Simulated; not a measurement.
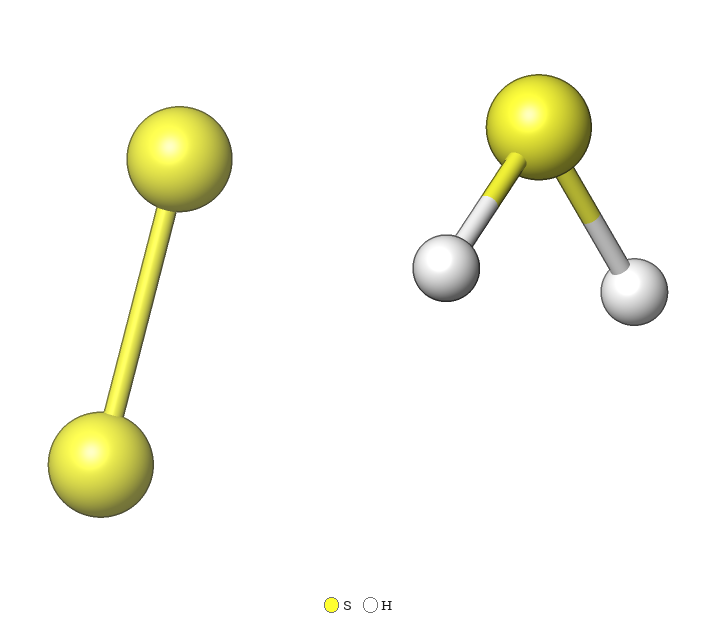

The computed structure is the end point of a PBE-D4/def2-SVP optimisation. No frequency run is at hand to confirm it as a minimum. Level of theory: RKS PBE-D4/def2-SVP.

> Estimate the dipole moment.

3.39 D.

The run behind this (5 atoms in its input) took 15 s of wall time on 2 threads of Arm Neoverse V2. The host was shared with other jobs. The program was a development build.
